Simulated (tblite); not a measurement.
# Run report: P₂H₄O₇, geometry relaxation (part 1 of 2)

The run: geometry relaxation of P₂H₄O₇. Method and program: GFN2-xTB geometry optimisation, gas phase (tblite 0.8.0).

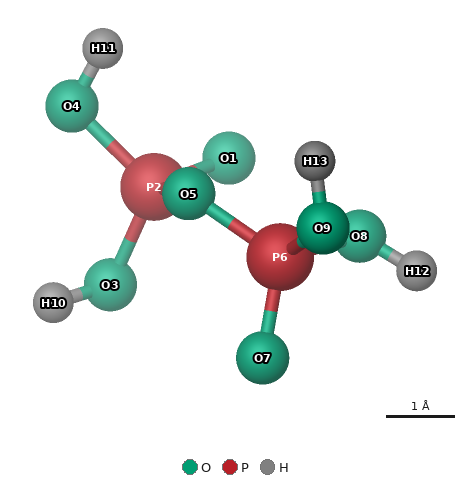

**Figure 1.** The structure as given in the input (ball-and-stick view, seen at a tilt; atoms are numbered from 1 in the order of the input).

### Key numbers

- outcome: converged
- total energy: −976.0141 eV
- hardware: 1 CPU thread, shared host

### Input
```
{"job": {"kind": "relax", "xc": "GFN2-xTB", "basis": "xTB"}, "charge": 0, "multiplicity": 1}
O      0.836507    -0.949899    -1.642117
P      1.327960    -0.199403    -0.396100
O      1.834058     1.319338    -0.916547
O      2.690062    -1.042045     0.167276
O      0.215835    -0.140213     0.833340
P     -1.289292     0.431588     0.425839
O     -1.373389     1.928945     0.291601
O     -1.779952    -0.237881    -1.059002
O     -2.368167    -0.052793     1.627720
H      2.331892     1.817250    -0.204384
H      2.363613    -1.960675     0.363071
H     -2.684904     0.047328    -1.340239
H     -2.075229    -0.966523     1.876818
```

The first line tells a small driver script what to run in tblite; the rest is the geometry in Å.

Launch command:
```bash
OMP_NUM_THREADS=1 python <driver script> task.json out
```

### Log
```
step      E/eV     max force
  0    -973.60937    5.882
  1    -974.46407    4.009
  2    -974.91310    1.535
  3    -975.12793    2.059
  4    -975.28339    1.498
  5    -975.37452    0.905
  6    -975.40939    0.600
  7    -975.45488    0.846
  8    -975.48386    0.656
  9    -975.52124    0.536
 10    -975.54696    0.447
 11    -975.56243    0.331
 12    -975.57098    0.285
 13    -975.58016    0.355
 14    -975.59322    0.447
 15    -975.60516    0.425
 16    -975.61344    0.288
 17    -975.61945    0.205
 18    -975.62622    0.323
 19    -975.63398    0.388
 20    -975.64124    0.274
 21    -975.64482    0.194
 22    -975.64865    0.285
 23    -975.65379    0.396
 24    -975.66477    0.486
 25    -975.67603    0.313
 26    -975.68098    0.436
 27    -975.68385    0.190
 28    -975.68617    0.144
 29    -975.69081    0.325
 30    -975.69484    0.355
 31    -975.70174    0.304
 32    -975.70755    0.256
 33    -975.71566    0.277
 34    -975.72619    0.223
 35    -975.73315    0.527
 36    -975.70906    1.506
 37    -975.74101    0.247
 38    -975.74369    0.181
 39    -975.74747    0.157
 40    -975.75810    0.185
 41    -975.76179    0.253
 42    -975.76721    0.252
 43    -975.77298    0.283
 44    -975.78326    0.305
 45    -975.79183    0.341
 46    -975.77347    1.138
 47    -975.80023    0.127
 48    -975.80260    0.136
 49    -975.80650    0.150
 50    -975.80859    0.178
 51    -975.81457    0.229
 52    -975.81946    0.203
 53    -975.82434    0.159
 54    -975.82801    0.211
 55    -975.83264    0.226
 56    -975.83863    0.228
 57    -975.84670    0.247
 58    -975.85197    0.422
 59    -975.86475    0.300
 60    -975.87590    0.339
 61    -975.89288    0.306
 62    -975.89923    0.460
 63    -975.90228    0.559
 64    -975.91564    0.390
 65    -975.92143    0.293
 66    -975.92940    0.278
 67    -975.93822    0.296
 68    -975.94525    0.240
 69    -975.95276    0.494
 70    -975.95804    0.375
 71    -975.96589    0.214
 72    -975.97025    0.235
 73    -975.97428    0.260
 74    -975.97924    0.214
 75    -975.98453    0.164
 76    -975.98724    0.162
 77    -975.98943    0.248
 78    -975.99176    0.176
 79    -975.99512    0.158
 80    -975.99793    0.103
 81    -975.99916    0.097
 82    -976.00002    0.066
 83    -976.00053    0.067
 84    -976.00118    0.069
 85    -976.00213    0.070
 86    -976.00339    0.103
 87    -976.00462    0.116
 88    -976.00553    0.097
 89    -976.00610    0.070
 90    -976.00652    0.054
 91    -976.00693    0.050
 92    -976.00741    0.070
 93    -976.00803    0.083
 94    -976.00874    0.069
 95    -976.00933    0.068
 96    -976.00974    0.058
 97    -976.01004    0.057
 98    -976.01040    0.055
 99    -976.01098    0.074
100    -976.01196    0.068
101    -976.01281    0.060
102    -976.01332    0.054
103    -976.01358    0.038
104    -976.01371    0.024
105    -976.01379    0.022
106    -976.01385    0.019
107    -976.01390    0.019
108    -976.01395    0.017
109    -976.01400    0.017
110    -976.01405    0.017
111    -976.01408    0.016
112    -976.01410    0.010
113    -976.01411    0.006
```

### Trajectory as extended XYZ (Å, eV, eV/Å), 30 frames, from step=0 to step=113
```
13
Properties=species:S:1:pos:R:3:forces:R:3 step=0 energy=-973.60937
O     0.8365   -0.9499   -1.6421    0.9140   1.9900   3.8830
P     1.3280   -0.1994   -0.3961    0.6030  -1.6740  -5.6070
O     1.8341    1.3193   -0.9165    0.0450  -1.7930   3.1440
O     2.6901   -1.0420    0.1673   -2.5730   0.5550   0.5660
O     0.2158   -0.1402    0.8333   -0.4570   0.1150  -0.8490
P    -1.2893    0.4316    0.4258   -2.3500   3.5320  -1.3960
O    -1.3734    1.9289    0.2916    0.6670  -3.0690   0.5530
O    -1.7800   -0.2379   -1.0590    0.0310   0.1710   2.2900
O    -2.3682   -0.0528    1.6277    2.7860  -1.4620  -1.5930
H     2.3319    1.8173   -0.2044   -0.8010  -0.6560  -1.1250
H     2.3636   -1.9607    0.3631    0.5580   1.3170  -0.4190
H    -2.6849    0.0473   -1.3402    1.2600  -0.0840   0.6250
H    -2.0752   -0.9665    1.8768   -0.6830   1.0580  -0.0700
13
Properties=species:S:1:pos:R:3:forces:R:3 step=4 energy=-975.28339
O     0.8148   -0.9387   -1.6179    0.0190  -0.0520  -0.1820
P     1.3406   -0.2270   -0.4710   -1.2950  -0.5330  -0.5310
O     1.8232    1.2065   -0.7928    0.0410   0.3270  -0.2810
O     2.5585   -0.9632    0.2106    0.0540   0.0100   0.8120
O     0.1714   -0.1192    0.7109    0.0830  -0.1270  -0.2500
P    -1.3089    0.4714    0.3780    0.5600   1.1420  -0.0080
O    -1.3505    1.9244    0.3116    0.0730  -0.1070   0.0120
O    -1.7772   -0.2559   -0.9311    0.1460  -0.7840  -0.2870
O    -2.2319   -0.0843    1.5267    0.0420  -0.2240   0.4580
H     2.3054    1.7926   -0.2185    0.0080  -0.0850   0.4330
H     2.3814   -1.9004    0.3385    0.0320   0.2950  -0.1470
H    -2.6062    0.0499   -1.2982    0.1360   0.2220   0.1030
H    -2.0915   -0.9610    1.8804    0.1010  -0.0850  -0.1340
13
Properties=species:S:1:pos:R:3:forces:R:3 step=8 energy=-975.48386
O     0.7991   -0.9708   -1.6777    0.1510  -0.0930  -0.1390
P     1.2812   -0.2513   -0.5214    0.2630   0.4090   0.4410
O     1.8104    1.2059   -0.8024   -0.1370  -0.0530  -0.1420
O     2.4825   -0.9116    0.3085   -0.3250   0.0370  -0.1320
O     0.1622   -0.1266    0.6677   -0.1270   0.1350  -0.1860
P    -1.2922    0.5136    0.3679    0.1280  -0.3370   0.2400
O    -1.3338    1.9649    0.3057   -0.0340  -0.3290  -0.1970
O    -1.7599   -0.3233   -0.9086   -0.0220   0.3390   0.2450
O    -2.1757   -0.0804    1.5521    0.0850   0.1770   0.2030
H     2.2841    1.7479   -0.1627   -0.2650  -0.4220   0.0800
H     2.3920   -1.8639    0.3159    0.0450   0.0300  -0.0140
H    -2.5510    0.0749   -1.2734    0.0850   0.0130  -0.1260
H    -2.0700   -0.9843    1.8557    0.1530   0.0930  -0.2740
13
Properties=species:S:1:pos:R:3:forces:R:3 step=12 energy=-975.57098
O     0.8342   -0.9853   -1.7015    0.0550  -0.0380   0.0130
P     1.2650   -0.2365   -0.5399    0.0030  -0.1480  -0.0130
O     1.7821    1.2125   -0.8360   -0.0500  -0.0590   0.0810
O     2.4099   -0.8846    0.3546    0.2760   0.0400  -0.0610
O     0.1557   -0.1195    0.6437    0.0180  -0.0030   0.1100
P    -1.2893    0.5067    0.3949   -0.0870   0.1280  -0.0620
O    -1.3296    1.9485    0.2692   -0.0540   0.2000  -0.0340
O    -1.7596   -0.3238   -0.8706   -0.1990  -0.1200   0.0740
O    -2.1307   -0.0512    1.6168    0.1160   0.0110   0.0550
H     2.2258    1.6537   -0.1107   -0.0920   0.0030   0.0760
H     2.4040   -1.8376    0.2987   -0.0130  -0.0300  -0.0440
H    -2.5087    0.0978   -1.2869    0.0020   0.0710  -0.1530
H    -2.0297   -0.9856    1.7949    0.0260  -0.0540  -0.0420
13
Properties=species:S:1:pos:R:3:forces:R:3 step=16 energy=-975.61344
O     0.8707   -1.0074   -1.7016   -0.1880  -0.2180  -0.0140
P     1.2657   -0.2583   -0.5298    0.1560   0.1160  -0.0100
O     1.7522    1.1964   -0.8243    0.0110   0.1030  -0.0170
O     2.4513   -0.8746    0.3403   -0.1050  -0.0180  -0.0390
O     0.1517   -0.1104    0.6456   -0.0320  -0.0550  -0.1070
P    -1.3017    0.5332    0.4005   -0.0110  -0.1700  -0.0270
O    -1.3476    1.9724    0.2362    0.0000  -0.0170   0.0190
O    -1.8313   -0.3397   -0.8197   -0.0950  -0.0120   0.0790
O    -2.0715   -0.0357    1.6640    0.0290   0.1080  -0.0080
H     2.1619    1.6054   -0.0652    0.0210   0.1950   0.1280
H     2.4099   -1.8260    0.2803    0.1020  -0.0980   0.0310
H    -2.4808    0.1271   -1.3445    0.1130   0.0690  -0.0530
H    -2.0014   -0.9873    1.7454   -0.0040  -0.0030   0.0180
13
Properties=species:S:1:pos:R:3:forces:R:3 step=20 energy=-975.64124
O     0.8542   -1.0556   -1.6837    0.0900   0.2480   0.0730
P     1.2789   -0.2619   -0.5438   -0.2290  -0.1010  -0.0380
O     1.7479    1.2121   -0.8047    0.1010  -0.0600  -0.0020
O     2.4597   -0.8802    0.3232    0.0270  -0.0340   0.0410
O     0.1476   -0.1198    0.6140    0.0330  -0.0180  -0.0060
P    -1.3086    0.5295    0.3972    0.0020   0.0860   0.0290
O    -1.3564    1.9706    0.2218    0.0760  -0.1910  -0.0520
O    -1.9112   -0.3563   -0.7760   -0.0560  -0.0110  -0.0080
O    -2.0273   -0.0183    1.6912   -0.0330  -0.0640   0.0800
H     2.1209    1.6255   -0.0208   -0.1080   0.0010  -0.1150
H     2.4403   -1.8355    0.2761    0.0300   0.0380  -0.0140
H    -2.4271    0.1610   -1.3920    0.1050   0.0610  -0.0710
H    -1.9900   -0.9760    1.7250   -0.0390   0.0440   0.0830
13
Properties=species:S:1:pos:R:3:forces:R:3 step=24 energy=-975.66477
O     0.8568   -1.0404   -1.6910   -0.1490  -0.1320  -0.3450
P     1.2646   -0.2686   -0.5405    0.4350   0.1630   0.1450
O     1.7617    1.1964   -0.8069   -0.0870  -0.0410  -0.0360
O     2.4556   -0.8815    0.3270   -0.0890  -0.0220   0.0180
O     0.1400   -0.1331    0.6013   -0.0950  -0.0830   0.1740
P    -1.3217    0.5152    0.4078   -0.0710  -0.2560  -0.0280
O    -1.3382    1.9437    0.1874    0.0370   0.3250  -0.0210
O    -1.9925   -0.3619   -0.7401   -0.1300   0.2490  -0.1470
O    -1.9949   -0.0100    1.7349   -0.0230   0.1150  -0.1150
H     2.0529    1.6348   -0.0066   -0.0180   0.0780  -0.0100
H     2.4740   -1.8350    0.2650    0.0010   0.0070  -0.0240
H    -2.3395    0.2005   -1.4439    0.2570  -0.2440   0.2360
H    -1.9898   -0.9651    1.7329   -0.0680  -0.1570   0.1530
13
Properties=species:S:1:pos:R:3:forces:R:3 step=28 energy=-975.68617
O     0.8366   -1.0128   -1.7076    0.0860   0.0270   0.0290
P     1.2714   -0.2698   -0.5397   -0.0600  -0.0320  -0.0390
O     1.7818    1.1871   -0.8090   -0.1310   0.0610  -0.0020
O     2.4475   -0.8925    0.3324    0.0260  -0.0250  -0.0080
O     0.1335   -0.1573    0.6071    0.0430  -0.0360  -0.0380
P    -1.3272    0.4973    0.4054    0.0610   0.0900   0.0400
O    -1.3128    1.9309    0.1788    0.0070  -0.0210   0.0330
O    -2.0272   -0.3600   -0.7340    0.0310   0.0210   0.0620
O    -2.0062   -0.0100    1.7346   -0.0490  -0.0030  -0.0230
H     2.0296    1.6824   -0.0269   -0.0390  -0.0210   0.0090
H     2.4939   -1.8434    0.2620   -0.0460  -0.0340  -0.0410
H    -2.2760    0.2107   -1.4607    0.0980  -0.0740  -0.0650
H    -2.0158   -0.9676    1.7849   -0.0270   0.0480   0.0430
13
Properties=species:S:1:pos:R:3:forces:R:3 step=32 energy=-975.70755
O     0.8638   -1.0029   -1.7312   -0.0130  -0.0990  -0.0360
P     1.2715   -0.2744   -0.5467   -0.0390   0.0190   0.0450
O     1.7233    1.2028   -0.8088    0.0380  -0.0430   0.0870
O     2.4448   -0.9048    0.3318   -0.0090   0.0260  -0.1400
O     0.1353   -0.1899    0.6004   -0.1380   0.0370   0.0580
P    -1.3157    0.5059    0.4216   -0.1260  -0.1140  -0.0310
O    -1.2882    1.9362    0.1787    0.1370  -0.0040   0.1350
O    -2.0511   -0.3408   -0.6993    0.0160   0.0260  -0.2540
O    -2.0143    0.0044    1.7424    0.0770   0.1070   0.0660
H     1.9703    1.6865   -0.0202   -0.0240   0.0480   0.0260
H     2.4905   -1.8557    0.2323   -0.0300   0.0850  -0.0370
H    -2.1650    0.1787   -1.4997    0.1040  -0.1660   0.1270
H    -2.0362   -0.9509    1.8259    0.0080   0.0780  -0.0460
13
Properties=species:S:1:pos:R:3:forces:R:3 step=36 energy=-975.70906
O     0.9013   -1.0129   -1.7718   -0.2980   0.1580   0.0960
P     1.2319   -0.2808   -0.5605    0.1140  -0.0440   0.0200
O     1.6153    1.2216   -0.7707    0.1140   0.0220  -0.0990
O     2.4287   -0.9093    0.2722    0.0970   0.0970   0.1360
O     0.0934   -0.2621    0.5923    0.1840  -0.3040   0.0310
P    -1.3208    0.4993    0.4379    0.1940   0.2100   0.0430
O    -1.1710    1.9314    0.2573   -0.1100  -0.0320  -0.1720
O    -2.0464   -0.3252   -0.7127   -0.3190  -0.4180   1.4110
O    -2.0244    0.0717    1.7741   -0.0750   0.0760  -0.1820
H     1.8506    1.7380    0.0025   -0.1150  -0.1090   0.0240
H     2.4634   -1.8566    0.1503    0.0110   0.0230  -0.0460
H    -1.9051    0.0503   -1.5518    0.2310   0.5100  -1.2430
H    -2.0878   -0.8704    1.9083   -0.0280  -0.1880  -0.0200
13
Properties=species:S:1:pos:R:3:forces:R:3 step=40 energy=-975.75810
O     0.8551   -0.9945   -1.7546   -0.1270  -0.0510  -0.1240
P     1.2384   -0.2827   -0.5509    0.0860   0.0520   0.0430
O     1.6477    1.2105   -0.7738   -0.0670   0.0420  -0.0130
O     2.4483   -0.8988    0.2738    0.0030  -0.0620  -0.0140
O     0.1015   -0.2952    0.5978   -0.0590   0.1210   0.1210
P    -1.3087    0.4982    0.4405   -0.0180  -0.0310  -0.0080
O    -1.1704    1.9267    0.2312    0.1270   0.0000  -0.0400
O    -2.0742   -0.3094   -0.6942    0.0510   0.0860  -0.0040
O    -2.0228    0.0735    1.7735    0.0220   0.0190  -0.1330
H     1.8183    1.7337    0.0094   -0.0440  -0.0140   0.0630
H     2.4764   -1.8455    0.1439    0.0580   0.0060   0.0100
H    -1.8926    0.0514   -1.5658   -0.0070  -0.1080   0.1260
H    -2.0881   -0.8729    1.8965   -0.0230  -0.0590  -0.0260
13
Properties=species:S:1:pos:R:3:forces:R:3 step=44 energy=-975.78326
O     0.7882   -0.9764   -1.7640    0.0280   0.1580   0.2120
P     1.2087   -0.2823   -0.5533   -0.1750  -0.0580  -0.0790
O     1.5715    1.2260   -0.7484   -0.0310  -0.0040   0.1170
O     2.4551   -0.8879    0.2190   -0.0590  -0.0180  -0.0840
O     0.0909   -0.3623    0.6299    0.2580   0.1600  -0.0290
P    -1.2724    0.5056    0.4524    0.0490   0.1280  -0.0310
O    -1.0345    1.9262    0.2692    0.0360  -0.0790  -0.0560
O    -2.0390   -0.2712   -0.6923   -0.1170  -0.0120  -0.2170
O    -2.0514    0.1247    1.7537   -0.0530  -0.1010   0.0820
H     1.6857    1.7418    0.0540   -0.0640  -0.0460  -0.0750
H     2.4688   -1.8293    0.0673    0.1330  -0.1380   0.0340
H    -1.7073   -0.1040   -1.5804    0.0120  -0.0340   0.2140
H    -2.1351   -0.8159    1.9202   -0.0160   0.0430  -0.0870
13
Properties=species:S:1:pos:R:3:forces:R:3 step=48 energy=-975.80260
O     0.7267   -0.9547   -1.7481   -0.0080   0.0470   0.0160
P     1.1932   -0.2779   -0.5473   -0.0330  -0.0320  -0.0060
O     1.5539    1.2291   -0.7325    0.0490   0.0110   0.0480
O     2.4620   -0.8905    0.1793   -0.0120  -0.0630  -0.0440
O     0.1089   -0.3604    0.6597    0.0220   0.0150   0.0090
P    -1.2552    0.5065    0.4517   -0.0220   0.0160  -0.0010
O    -0.9655    1.9153    0.2641   -0.1080   0.0760  -0.0330
O    -2.0376   -0.2560   -0.6964    0.0090  -0.0120   0.0680
O    -2.0660    0.1392    1.7395    0.0260  -0.0040   0.0540
H     1.6213    1.7436    0.0749   -0.0500   0.0050  -0.0530
H     2.4948   -1.8356    0.0467    0.0670  -0.0580   0.0000
H    -1.6518   -0.1635   -1.5694    0.0930  -0.0060   0.0150
H    -2.1556   -0.8001    1.9050   -0.0340   0.0040  -0.0720
13
Properties=species:S:1:pos:R:3:forces:R:3 step=52 energy=-975.81946
O     0.6474   -0.9241   -1.7358    0.0130  -0.0060  -0.0310
P     1.1758   -0.2831   -0.5402    0.0530   0.0080   0.0080
O     1.5638    1.2204   -0.7044    0.0580   0.0150   0.0000
O     2.4662   -0.9146    0.1267    0.0150  -0.0280   0.0430
O     0.1208   -0.3469    0.6907    0.0050   0.0410  -0.0430
P    -1.2451    0.5244    0.4558    0.0270   0.0050   0.0810
O    -0.9501    1.9298    0.2372   -0.1060  -0.0470   0.0830
O    -2.0234   -0.2514   -0.6819    0.1480  -0.0140  -0.1380
O    -2.0488    0.1571    1.7490   -0.0280   0.0240   0.0010
H     1.5221    1.7484    0.0958   -0.0280   0.0170  -0.0590
H     2.5546   -1.8598    0.0211   -0.0880  -0.0130  -0.0750
H    -1.5682   -0.2179   -1.5319   -0.0250  -0.0560   0.1300
H    -2.1860   -0.7872    1.8452   -0.0450   0.0530   0.0010
```

Hardware used: one thread of Arm Neoverse V2. The machine was shared with other jobs.
